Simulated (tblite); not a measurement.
## Relaxed scan of C5H9NSi

The run: relaxed scan of C5H9NSi. Method and program: GFN2-xTB relaxed scan under a harmonic restraint, gas phase (tblite 0.8.0).

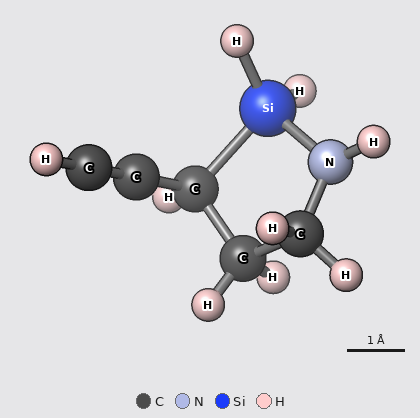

Fig. 1: The structure as given in the input (ball-and-stick view, seen at a tilt). Bond lengths as drawn: C–C 1.20 to 1.53 Å, C–H 1.05 to 1.10 Å, C–N 1.45 Å, C–Si 1.92 Å, H–N 1.01 Å, H–Si 1.46 to 1.47 Å and N–Si 1.71 Å.

**The input**
```
{"job": {"xc": "GFN2-xTB", "basis": "xTB", "coordinate": [["t", [13, 4, 6, 5], 0.3333333333333333], ["t", [4, 6, 13, 5], 0.3333333333333333], ["t", [6, 13, 4, 5], 0.3333333333333333]], "kind": "drive"}, "charge": 0, "multiplicity": 1}
C      2.627115     0.635072    -0.880936
C      1.782893     0.184548    -0.160405
C      0.734871    -0.353583     0.670478
C     -0.175775    -1.288525    -0.136877
C     -1.170223    -0.417927    -0.895774
N     -1.630680     0.580649     0.051088
Si    -0.471346     1.027815     1.232642
H      3.382152     1.022723    -1.497313
H      1.196904    -0.895121     1.498821
H      0.394304    -1.919588    -0.821127
H     -0.725437    -1.928531     0.555575
H     -0.677601     0.043481    -1.763091
H     -2.018498    -1.007908    -1.258129
H     -2.375368     1.167477    -0.284437
H     -1.014268     0.802584     2.575275
H      0.133359     2.355778     1.102799
```

The first line tells a small driver script what to run in tblite; the rest is the geometry in Å.

Hardware: 1 CPU thread, shared host.

Run as:
```bash
OMP_NUM_THREADS=1 python <driver script> task.json out
```

**What the program printed**
```
point  coordinate     E/eV
  0     11.700     -541.34552
  1      7.900     -541.34188
  2      4.100     -541.33658
  3      0.200     -541.33047
  4     -3.600     -541.32361
  5     -7.400     -541.31608
  6    -11.200     -541.30760
  7    -15.000     -541.29798
```

**Results in brief**

| quantity | value |
| --- | --- |
| outcome | converged |
| wall time | 0.89 s |
| peak memory | 0.19 GiB |

Hardware used: one thread of Arm Neoverse N1. The machine was shared with other jobs.
